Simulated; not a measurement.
# AlBSb2: what a guessed cell relaxes into, part 2 of 3

The task: take a trial cell of AlBSb2 to zero force and stress.

DFT PBE, scalar-relativistic, plane waves, PAW.

## (3) A loose first relaxation

input.yaml

```yaml
crystal:
  lattice:
    - [3.89439815, 0.0, 0.0]
    - [0.0, 3.89439815, 0.0]
    - [0.0, 0.0, 5.50751067]
  atoms:
    - { symbol: Al, position: [0.5, 0.5, 0.0] }
    - { symbol: B, position: [0.0, 0.0, 0.5] }
    - { symbol: Sb, position: [0.0, 0.5, 0.25] }
    - { symbol: Sb, position: [0.5, 0.0, 0.75] }
basis:
  ecutwfc: 420
kpoints:
  mp_grid: { grid: [4, 4, 4] }
hamiltonian:
  xc: pbe
scf:
  occupations: { method: gaussian, width: 0.1 }
  lower_state_search: "off"
output:
  forces: true
  stress: true
  eigenvalues: true
relax:
  adjacent_minimum: "off"
  f_tol: 0.04
  max_steps: 70
  cell: { stress_tol: 0.4 }
```

Started as:

```bash
$ dft run input.yaml --threads 1 --pin off --max-ram 2560MiB --backend cpu --events-out ev --progress --plain --runs-dir out
```

Log:

```text
Warning: RAYON_NUM_THREADS=1 ignored (pool sized by the plan → 1); use --threads N
Engine: dft, x86_64-unknown-linux-gnu
Pseudopotentials: kind: paw
Pseudopotential: Al, paw, valence charge 3, recommended cutoff 420 eV (normal), Al.paw
Pseudopotential: B, paw, valence charge 3, recommended cutoff 420 eV (normal), B.paw
Pseudopotential: Sb, paw, valence charge 15, recommended cutoff 420 eV (normal), Sb.paw
Functional definition: PBE
  parameter kappa = 0.804
  parameter beta = 0.06672455060314922
  exchange = pbe_x(kappa = kappa, mu = beta*pi^2/3)
  correlation = pbe_c(beta = beta)
Crystal: 4 atoms, lattice volume = 83.529 Å³
Basis set: ecut = 420 eV, 1659 PW (Γ), exchange–correlation on 54×54×80 points (8 copies of the dense FFT grid, shifted against one another)
Bands: 22, of which v1, the nominal top of the filled ones, is band 18 counted from 1 (17 counted from 0)
Symmetry: 8 space group operations
Space group: P-4m2 (ITA 115), of the structure as read, at distance tolerance 4.4e-5 Å
k-points: 18 of 64 (time reversal used)
Non-local potential: Al, projectors of the file, l = 0: 2, l = 1: 2, l = 2: 1
Non-local potential: B, projectors of the file, l = 0: 2, l = 1: 2, l = 2: 1
Non-local potential: Sb, projectors of the file, l = 0: 2, l = 1: 2, l = 2: 2, l = 3: 2
PAW form: soft (Blöchl's): semilocal exchange-correlation on the pseudo side does not see the compensation charge
PAW one-centre angular grid: Al, 110 points (default); XC on 64 Gauss nodes
PAW one-centre angular grid: B, 110 points (default); XC on 64 Gauss nodes
PAW one-centre angular grid: Sb, 590 points (default); XC on 64 Gauss nodes
Initial density: superposition of atomic densities (neutral atoms: chi_scale 0, normalization atom), corrected by the library's trained network
Initial wavefunctions: pseudopotential atomic-orbital guess
Functional: x = pbe(κ = 0.804, μ = 0.2195149727645171), c = pbe(β = 0.06672455060314922)
SCF iter   1: F=—  HF=-13659.864540 eV  |F-HF|=—  |Δ(HF+E_count)|=         —  Δρ=2.27e-3  dr2=1.06e-2  ethr=1.77e-3  ⟨swp⟩=6.2  Hψ=2013  notcnv=0
preconditioner: auto → Resta (q_TF=auto, 2.371 Å⁻¹)  ε∞=4.9  [insulator: Δε(μ)=0.400 eV  Ē_g=8.275 eV  σ=0.100 eV  W_gap=0.51  n_scr=20 (ndim 8)  ℏωp=16.3 eV  f_vac=0.004  D(μ)=0.37/eV (n_scr^D=0)  ε∞_Penn≈4.9]
SCF iter   2: F=—  HF=-13659.861345 eV  |F-HF|=—  |Δ(HF+E_count)|=   3.19e-3  Δρ=1.22e-3  dr2=2.62e-3  ethr=2.93e-5  ⟨swp⟩=2.3  Hψ=855  notcnv=0
SCF iter   3: F=—  HF=-13659.860964 eV  |F-HF|=—  |Δ(HF+E_count)|=   3.82e-4  Δρ=4.48e-4  dr2=3.07e-4  ethr=7.28e-6  ⟨swp⟩=2.5  Hψ=633  notcnv=0
SCF iter   4: F=—  HF=-13659.860956 eV  |F-HF|=—  |Δ(HF+E_count)|=   7.33e-6  Δρ=1.83e-4  dr2=3.84e-5  ethr=8.52e-7  ⟨swp⟩=2.0  Hψ=517  notcnv=0
SCF iter   5: F=—  HF=-13659.861003 eV  |F-HF|=—  |Δ(HF+E_count)|=   4.66e-5  Δρ=4.29e-5  dr2=2.18e-6  ethr=1.07e-7  ⟨swp⟩=2.1  Hψ=713  notcnv=0
SCF iter   6: F=—  HF=-13659.861005 eV  |F-HF|=—  |Δ(HF+E_count)|=   2.33e-6  Δρ=1.35e-5  dr2=1.72e-7  ethr=6.06e-9  ⟨swp⟩=2.0  Hψ=536  notcnv=0
SCF iter   7: F=-13659.861005 eV  HF=-13659.861005 eV  |F-HF|=1.50e-9  |Δ(HF+E_count)|=   6.27e-8  Δρ=4.39e-6  dr2=1.31e-8  ethr=2.78e-10  ⟨swp⟩=6.0  Hψ=1626  notcnv=0
SCF 1 converged in 7 iterations: F = -13659.861005 eV  dr2 = 1.31e-8
relax step   1: F+E_penalty+E_count = -13659.86100540 eV  Δ(F+E_penalty+E_count) = +0.000e0 eV  max|allowed force component| = 3.932e0 eV/Å  Δτ_max = 0.0000 Å  P = +15.972 GPa  Ω = 83.529 Å³  (7 SCF iters, dr2 threshold 1.00e-7 eV, accepted)
Crystal: 4 atoms, lattice volume = 89.566 Å³
Basis set: ecut = 420 eV, 1755 PW (Γ), exchange–correlation on 54×54×80 points (8 copies of the dense FFT grid, shifted against one another)
Initial density: handed on by an earlier stage of this run
Initial wavefunctions: those handed on with the density
iter 1 solved again at ethr=3.13e-4 eV; its pass at ethr=3.10e-3 eV (dr2=1.13e-1 eV) is discarded
SCF iter   1: F=—  HF=-13661.042376 eV  |F-HF|=—  |Δ(HF+E_count)|=         —  Δρ=1.30e-2  dr2=1.15e-1  ethr=3.13e-4  ⟨swp⟩=1.0  Hψ=2567  notcnv=0
preconditioner: auto → Resta (q_TF=auto, 2.344 Å⁻¹)  ε∞=4.8  [insulator: Δε(μ)=0.224 eV  Ē_g=8.024 eV  σ=0.100 eV  W_gap=0.61  n_scr=20 (ndim 8)  ℏωp=15.7 eV  f_vac=0.015  D(μ)=0.51/eV (n_scr^D=0)  ε∞_Penn≈4.8]
SCF iter   2: F=—  HF=-13661.019109 eV  |F-HF|=—  |Δ(HF+E_count)|=   2.33e-2  Δρ=6.17e-3  dr2=2.26e-2  ethr=3.13e-4  ⟨swp⟩=2.3  Hψ=618  notcnv=0
SCF iter   3: F=—  HF=-13661.018361 eV  |F-HF|=—  |Δ(HF+E_count)|=   7.48e-4  Δρ=1.49e-3  dr2=1.94e-3  ethr=6.28e-5  ⟨swp⟩=2.1  Hψ=471  notcnv=0
SCF iter   4: F=—  HF=-13661.019044 eV  |F-HF|=—  |Δ(HF+E_count)|=   6.84e-4  Δρ=2.95e-4  dr2=1.47e-4  ethr=5.39e-6  ⟨swp⟩=2.0  Hψ=514  notcnv=0
SCF iter   5: F=—  HF=-13661.019176 eV  |F-HF|=—  |Δ(HF+E_count)|=   1.31e-4  Δρ=1.19e-4  dr2=1.90e-5  ethr=4.10e-7  ⟨swp⟩=2.0  Hψ=537  notcnv=0
SCF iter   6: F=—  HF=-13661.019188 eV  |F-HF|=—  |Δ(HF+E_count)|=   1.23e-5  Δρ=3.50e-5  dr2=1.37e-6  ethr=5.27e-8  ⟨swp⟩=2.9  Hψ=719  notcnv=0
SCF iter   7: F=-13661.019189 eV  HF=-13661.019189 eV  |F-HF|=6.67e-8  |Δ(HF+E_count)|=   8.65e-7  Δρ=7.73e-6  dr2=7.07e-8  ethr=1.11e-9  ⟨swp⟩=7.3  Hψ=1854  notcnv=0
SCF 2 converged in 7 iterations: F = -13661.019189 eV  dr2 = 7.07e-8
relax step   2: F+E_penalty+E_count = -13661.01918874 eV  Δ(F+E_penalty+E_count) = -1.158e0 eV  max|allowed force component| = 1.778e-1 eV/Å  Δτ_max = 0.1951 Å  P = +5.612 GPa  Ω = 89.566 Å³  energy of the carried Pulay correction = -2.320e-3 eV  (7 SCF iters, dr2 threshold 4.00e-7 eV, accepted)
Crystal: 4 atoms, lattice volume = 94.156 Å³
Basis set: ecut = 420 eV, 1835 PW (Γ), exchange–correlation on 54×54×80 points (8 copies of the dense FFT grid, shifted against one another)
iter 1 solved again at ethr=5.10e-5 eV; its pass at ethr=3.10e-3 eV (dr2=1.84e-2 eV) is discarded
SCF iter   1: F=—  HF=-13661.138367 eV  |F-HF|=—  |Δ(HF+E_count)|=         —  Δρ=3.66e-3  dr2=1.90e-2  ethr=5.10e-5  ⟨swp⟩=1.6  Hψ=2646  notcnv=0
preconditioner: auto → LDOS  [metal: Δε(μ)=0.107 eV  Ē_g=7.782 eV  σ=0.100 eV  W_gap=0.46  n_scr=20 (ndim 8)  ℏωp=15.3 eV  f_vac=0.012  D(μ)=0.62/eV (n_scr^D=2)  β→1.0]
SCF iter   2: F=—  HF=-13661.137032 eV  |F-HF|=—  |Δ(HF+E_count)|=   1.33e-3  Δρ=2.02e-3  dr2=7.72e-3  ethr=5.10e-5  ⟨swp⟩=3.0  Hψ=823  notcnv=0
preconditioner: auto → Kerker (q_TF=auto, 2.324 Å⁻¹)  [metal: Δε(μ)=0.085 eV  Ē_g=7.769 eV  σ=0.100 eV  W_gap=0.39  n_scr=20 (ndim 8)  ℏωp=15.3 eV  f_vac=0.009  D(μ)=0.68/eV (n_scr^D=2)  β→0.5]
SCF iter   3: F=—  HF=-13661.134578 eV  |F-HF|=—  |Δ(HF+E_count)|=   2.45e-3  Δρ=5.86e-4  dr2=5.15e-4  ethr=2.14e-5  ⟨swp⟩=2.1  Hψ=542  notcnv=0
SCF iter   4: F=—  HF=-13661.134654 eV  |F-HF|=—  |Δ(HF+E_count)|=   7.62e-5  Δρ=1.29e-4  dr2=4.28e-5  ethr=1.43e-6  ⟨swp⟩=2.2  Hψ=502  notcnv=0
SCF iter   5: F=—  HF=-13661.134697 eV  |F-HF|=—  |Δ(HF+E_count)|=   4.29e-5  Δρ=5.91e-5  dr2=5.91e-6  ethr=1.19e-7  ⟨swp⟩=2.0  Hψ=538  notcnv=0
SCF iter   6: F=—  HF=-13661.134702 eV  |F-HF|=—  |Δ(HF+E_count)|=   5.58e-6  Δρ=1.66e-5  dr2=7.38e-7  ethr=1.64e-8  ⟨swp⟩=2.1  Hψ=552  notcnv=0
SCF iter   7: F=-13661.134703 eV  HF=-13661.134703 eV  |F-HF|=1.19e-8  |Δ(HF+E_count)|=   1.83e-7  Δρ=5.36e-6  dr2=5.08e-8  ethr=1.11e-9  ⟨swp⟩=6.8  Hψ=1752  notcnv=0
SCF 3 converged in 7 iterations: F = -13661.134703 eV  dr2 = 5.08e-8
relax step   3: F+E_penalty+E_count = -13661.13470263 eV  Δ(F+E_penalty+E_count) = -1.155e-1 eV  max|allowed force component| = 1.922e-2 eV/Å  Δτ_max = 0.0103 Å  P = +1.395 GPa  Ω = 94.156 Å³  energy of the carried Pulay correction = -3.979e-3 eV  (7 SCF iters, dr2 threshold 4.00e-7 eV, accepted)
Crystal: 4 atoms, lattice volume = 95.879 Å³
Basis set: ecut = 420 eV, 1875 PW (Γ), exchange–correlation on 54×54×80 points (8 copies of the dense FFT grid, shifted against one another)
iter 1 solved again at ethr=1.16e-5 eV; its pass at ethr=3.10e-3 eV (dr2=4.18e-3 eV) is discarded
SCF iter   1: F=—  HF=-13661.144776 eV  |F-HF|=—  |Δ(HF+E_count)|=         —  Δρ=1.60e-3  dr2=4.24e-3  ethr=1.16e-5  ⟨swp⟩=1.3  Hψ=2478  notcnv=0
preconditioner: auto → Kerker (q_TF=auto, 2.317 Å⁻¹)  [metal: Δε(μ)=0.098 eV  Ē_g=7.704 eV  σ=0.100 eV  W_gap=0.44  n_scr=20 (ndim 8)  ℏωp=15.2 eV  f_vac=0.010  D(μ)=0.65/eV (n_scr^D=2)]
SCF iter   2: F=—  HF=-13661.143890 eV  |F-HF|=—  |Δ(HF+E_count)|=   8.86e-4  Δρ=7.37e-4  dr2=8.58e-4  ethr=1.16e-5  ⟨swp⟩=1.9  Hψ=447  notcnv=0
SCF iter   3: F=—  HF=-13661.143760 eV  |F-HF|=—  |Δ(HF+E_count)|=   1.30e-4  Δρ=2.36e-4  dr2=1.03e-4  ethr=2.38e-6  ⟨swp⟩=2.0  Hψ=492  notcnv=0
SCF iter   4: F=—  HF=-13661.143805 eV  |F-HF|=—  |Δ(HF+E_count)|=   4.51e-5  Δρ=5.69e-5  dr2=5.24e-6  ethr=2.85e-7  ⟨swp⟩=2.0  Hψ=537  notcnv=0
SCF iter   5: F=—  HF=-13661.143810 eV  |F-HF|=—  |Δ(HF+E_count)|=   5.57e-6  Δρ=2.10e-5  dr2=4.81e-7  ethr=1.46e-8  ⟨swp⟩=2.0  Hψ=542  notcnv=0
SCF iter   6: F=-13661.143811 eV  HF=-13661.143811 eV  |F-HF|=4.39e-8  |Δ(HF+E_count)|=   7.97e-7  Δρ=5.09e-6  dr2=3.48e-8  ethr=1.11e-9  ⟨swp⟩=6.1  Hψ=1687  notcnv=0
SCF 4 converged in 6 iterations: F = -13661.143811 eV  dr2 = 3.48e-8
relax step   4: F+E_penalty+E_count = -13661.14381119 eV  Δ(F+E_penalty+E_count) = -9.109e-3 eV  max|allowed force component| = 4.218e-2 eV/Å  Δτ_max = 0.0056 Å  P = +0.187 GPa  Ω = 95.879 Å³  energy of the carried Pulay correction = -4.581e-3 eV  (6 SCF iters, dr2 threshold 4.00e-7 eV, accepted)
Crystal: 4 atoms, lattice volume = 96.136 Å³
iter 1 solved again at ethr=1.29e-7 eV; its pass at ethr=3.10e-3 eV (dr2=4.65e-5 eV) is discarded
SCF iter   1: F=—  HF=-13661.143995 eV  |F-HF|=—  |Δ(HF+E_count)|=         —  Δρ=2.18e-4  dr2=5.65e-5  ethr=1.29e-7  ⟨swp⟩=3.2  Hψ=2411  notcnv=0
preconditioner: auto → Kerker (q_TF=auto, 2.316 Å⁻¹)  [metal: Δε(μ)=0.055 eV  Ē_g=7.693 eV  σ=0.100 eV  W_gap=0.28  n_scr=20 (ndim 8)  ℏωp=15.1 eV  f_vac=0.009  D(μ)=0.66/eV (n_scr^D=2)]
SCF iter   2: F=—  HF=-13661.144014 eV  |F-HF|=—  |Δ(HF+E_count)|=   1.87e-5  Δρ=1.16e-4  dr2=1.76e-5  ethr=1.29e-7  ⟨swp⟩=2.2  Hψ=469  notcnv=0
SCF iter   3: F=—  HF=-13661.144012 eV  |F-HF|=—  |Δ(HF+E_count)|=   1.68e-6  Δρ=3.20e-5  dr2=2.04e-6  ethr=4.90e-8  ⟨swp⟩=2.0  Hψ=473  notcnv=0
SCF iter   4: F=—  HF=-13661.144013 eV  |F-HF|=—  |Δ(HF+E_count)|=   5.79e-7  Δρ=1.11e-5  dr2=2.25e-7  ethr=5.68e-9  ⟨swp⟩=2.1  Hψ=527  notcnv=0
SCF iter   5: F=-13661.144013 eV  HF=-13661.144013 eV  |F-HF|=1.26e-8  |Δ(HF+E_count)|=   1.81e-7  Δρ=3.29e-6  dr2=1.41e-8  ethr=3.09e-10  ⟨swp⟩=5.8  Hψ=1610  notcnv=0
SCF 5 converged in 5 iterations: F = -13661.144013 eV  dr2 = 1.41e-8
relax step   5: F+E_penalty+E_count = -13661.14401298 eV  Δ(F+E_penalty+E_count) = -2.018e-4 eV  max|allowed force component| = 5.495e-3 eV/Å  Δτ_max = 0.0023 Å  P = +0.006 GPa  Ω = 96.136 Å³  energy of the carried Pulay correction = -4.669e-3 eV  (5 SCF iters, dr2 threshold 1.11e-7 eV, accepted)
Basis set: ecut = 420 eV, 1875 PW (Γ), exchange–correlation on 60×60×80 points (8 copies of the dense FFT grid, shifted against one another)
Initial wavefunctions: pseudopotential atomic-orbital guess (no wavefunctions were taken with the density)
iter 1 solved again at ethr=6.01e-7 eV; its pass at ethr=3.10e-3 eV (dr2=2.16e-4 eV) is discarded
SCF iter   1: F=—  HF=-13661.150740 eV  |F-HF|=—  |Δ(HF+E_count)|=         —  Δρ=1.62e-4  dr2=3.60e-6  ethr=6.01e-7  ⟨swp⟩=2.9  Hψ=2930  notcnv=0
preconditioner: auto → Kerker (q_TF=auto, 2.316 Å⁻¹)  [metal: Δε(μ)=0.055 eV  Ē_g=7.692 eV  σ=0.100 eV  W_gap=0.28  n_scr=20 (ndim 8)  ℏωp=15.1 eV  f_vac=0.009  D(μ)=0.66/eV (n_scr^D=2)]
SCF iter   2: F=—  HF=-13661.150795 eV  |F-HF|=—  |Δ(HF+E_count)|=   5.44e-5  Δρ=8.69e-5  dr2=8.47e-7  ethr=9.99e-9  ⟨swp⟩=2.0  Hψ=542  notcnv=0
SCF iter   3: F=—  HF=-13661.150807 eV  |F-HF|=—  |Δ(HF+E_count)|=   1.23e-5  Δρ=1.18e-5  dr2=3.18e-8  ethr=2.35e-9  ⟨swp⟩=2.0  Hψ=542  notcnv=0
SCF iter   4: F=-13661.150807 eV  HF=-13661.150807 eV  |F-HF|=4.09e-10  |Δ(HF+E_count)|=   1.95e-7  Δρ=1.06e-6  dr2=8.08e-10  ethr=7.11e-12  ⟨swp⟩=4.4  Hψ=1808  notcnv=0
SCF 6 converged in 4 iterations: F = -13661.150807 eV  dr2 = 8.08e-10
relax step   6: F+E_penalty+E_count = -13661.15080736 eV  Δ(F+E_penalty+E_count) = -6.794e-3 eV  max|allowed force component| = 5.753e-3 eV/Å  Δτ_max = 0.0000 Å  P = +0.065 GPa  Ω = 96.136 Å³  stress off target by 7.98e-2 GPa  SCF on the basis re-selected at this cell (its energy is not comparable with the rows above)  (4 SCF iters)
basis re-selected at this cell: Δ(F+E_penalty+E_count) = -6.794e-3 eV, ΔP = +0.059 GPa vs the last step (what re-selecting the basis moved, of the pressure what is left beyond the Pulay correction that the steps carried, after the strain that the cell walked since its last selection, with what the two solves' SCF thresholds leave and, on support functions, any second-order correction that the steps lacked; it is no measure of the basis error at this ecutwfc). The dense FFT grid was sized anew with the basis: this SCF ran on 30×30×40 points, the steps before it on 27×27×40, so part of this shift can come from that change (see relax.cell in the input reference). This SCF's stress stands 7.98e-2 GPa from its target on what of the cell is left free (relax.cell.stress_tol is 4.00e-1 GPa) and its largest allowed force component is 5.75e-3 eV/Å (relax.f_tol is 4.00e-2 eV/Å): within both
SCF converged after 4 iterations
Free energy (F): -13661.150807 eV
Harris-Foulkes:  -13661.150807 eV  (|F-HF|=4.09e-10)
Internal energy: -13661.147491 eV  (E = F + TS)
E sigma→0 (E₀):  -13661.149149 eV
Entropy (-TS):   -0.003316 eV (-0.829 meV/atom)
Fermi energy:    8.014910 eV
--- Per-component energies (eV) ---
  E_band       = -376.097278
  E_kinetic    = 480.786671
  E_local      = -3689.247393  (includes V_loc(G=0)·N_el)
  E_nonlocal   = 750.706315
  E_hartree    = 1670.732760
  E_xc         = -346.073572
  E_vxc        = -256.293622  (∫ρ·V_xc dr)
  E_paw        = -9701.322159  (= ΣΔE_a)
  E_vpaw       = -1003.513973  (= ΣTr[D̂ρ^β])
  E_aug_tail   = -0.000007  (compensation charges beyond the density's cutoff)
  E_ewald      = -2826.730106
  E_smearing   = -0.003316  (= −TS)
  E_closure    = 0.000000  (closes the sum)
  Σ components = -13661.150807   (vs F -13661.150807, Δ=0.00e0)
--- Forces (eV/Å), atoms counted from 1 ---
  atom   1  Al     0.00000000    -0.00000000    -0.00000000
  atom   2  B      0.00000000    -0.00000000    -0.00000000
  atom   3  Sb    -0.00000000     0.00000000     0.00575303
  atom   4  Sb     0.00000000     0.00000000    -0.00575303
  max |Σ_I F_I| component: 2.22e-16 eV/Å
--- Stress (GPa, compression-positive) ---
        0.057671      -0.000000      -0.000000
       -0.000000       0.057671      -0.000000
       -0.000000      -0.000000       0.079801
  P = ⅓ Tr σ = 0.0650 GPa (0.650 kbar)
--- Band table (eV; the first three rows and the last of 18) ---
  k-point 0: bands = ["-20.9969", "-20.9969", "-20.9929", "-20.9914", "-20.9751", "-20.9751", "-20.9627", "-20.9600", "-20.9498", "-20.9411", "-4.2158", "-1.3704", "1.0933", "4.7564", "4.7564", "7.7198", "7.9617", "8.0163", "8.0163", "8.6554", "10.2195", "10.4685"]
  k-point 1: bands = ["-20.9961", "-20.9961", "-20.9932", "-20.9911", "-20.9759", "-20.9759", "-20.9627", "-20.9602", "-20.9494", "-20.9415", "-4.0344", "-2.0418", "2.1119", "4.9022", "4.9022", "6.1100", "7.4007", "7.4007", "8.4122", "8.9253", "10.2704", "11.2406"]
  k-point 2: bands = ["-20.9952", "-20.9952", "-20.9933", "-20.9907", "-20.9768", "-20.9768", "-20.9625", "-20.9605", "-20.9490", "-20.9419", "-3.7464", "-2.6575", "3.6713", "4.3979", "5.0946", "5.0946", "6.8877", "6.8877", "8.6810", "8.8085", "10.7889", "11.3253"]
  k-point 17: bands = ["-21.0060", "-20.9877", "-20.9848", "-20.9815", "-20.9815", "-20.9762", "-20.9523", "-20.9523", "-20.9470", "-20.9470", "-1.3393", "-1.3393", "0.3104", "2.4803", "3.8455", "4.0648", "4.2712", "4.2712", "11.2674", "11.3444", "11.3444", "12.1372"]
--- Relaxed structure (5 steps of the walk, 5 accepted, 1 SCFs on fresh bases) ---
  F+E_penalty+E_count = -13661.15080736 eV   max|allowed force component| = 5.753e-3 eV/Å   (the final SCF, on the basis selected at the relaxed cell)
  cell:  # Å, volume = 96.1362 Å³
    - [4.046100576564335, 2.5522651732413328e-33, 5.4709013830162295e-18]
    - [1.6085704873369744e-33, 4.046100576564335, -2.3163415017652432e-33]
    - [7.737022918799308e-18, -3.2758015603350424e-33, 5.872373927717347]
  atoms:
    - { symbol: Al, position: [0.5, 0.5, -7.874353677724276e-20] }
    - { symbol: B, position: [-2.1185229388259594e-33, -6.181731650843267e-35, 0.49999999999999994] }
    - { symbol: Sb, position: [-1.4404667193458388e-18, 0.5, 0.28669762794563575] }
    - { symbol: Sb, position: [0.5, 4.821750687657746e-34, 0.713302372054364] }
```

It took 27 s on 1 thread of AMD EPYC 7R43 (Zen 3), shared host; peak memory 0.36 GiB.

Step by step:

| step | E - E(step 1) (eV/cell) | largest force component (eV/Å) | pressure (GPa) | volume (Å³) |
| --- | --- | --- | --- | --- |
| 1 | 0.0000 | 3.9324 | 15.97 | 83.53 |
| 2 | -1.1582 | 0.1778 | 5.61 | 89.57 |
| 3 | -1.2737 | 0.0192 | 1.40 | 94.16 |
| 4 | -1.2828 | 0.0422 | 0.19 | 95.88 |
| 5 | -1.2830 | 0.0055 | 0.01 | 96.14 |
| 6 | -1.2898 | 0.0058 | 0.07 | 96.14 |

Step 1 is the start. Step 6 repeats the geometry before it on a plane-wave basis chosen anew for that cell, so its energy need not be comparable with the rows above.

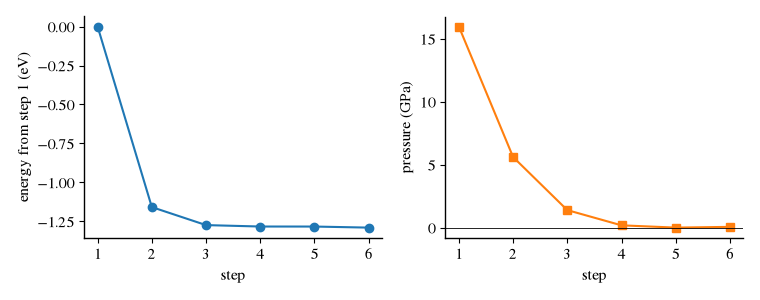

Energy and pressure along the relaxation.

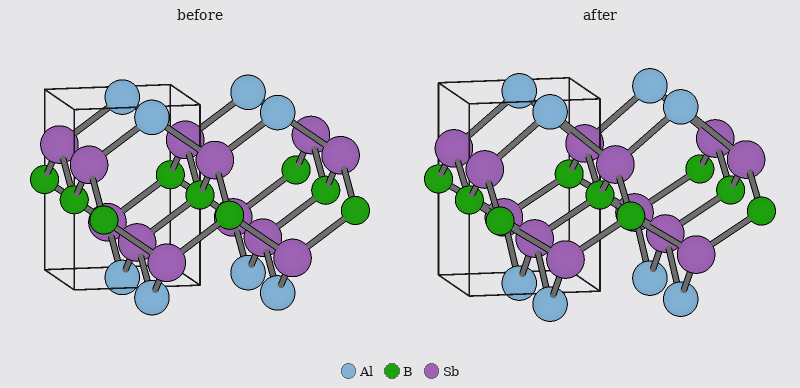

The structure before (left) and after (right) the relaxation, drawn at the same scale.

|  | before | after | change |
| --- | --- | --- | --- |
| a (Å) | 3.894 | 4.046 | +3.9 % |
| b (Å) | 3.894 | 4.046 | +3.9 % |
| c (Å) | 5.508 | 5.872 | +6.6 % |
| volume (Å³/atom) | 20.88 | 24.03 | +15.1 % |
| shortest distance (Å) | 2.385 | 2.379 | -0.2 % |
| space group (0.01 Å) | P-4m2 | P-4m2 | same |

Forces and stress were held to the start's 8 operations: a distortion of lower symmetry was not tested.

(Continued in part 3 of 3.)
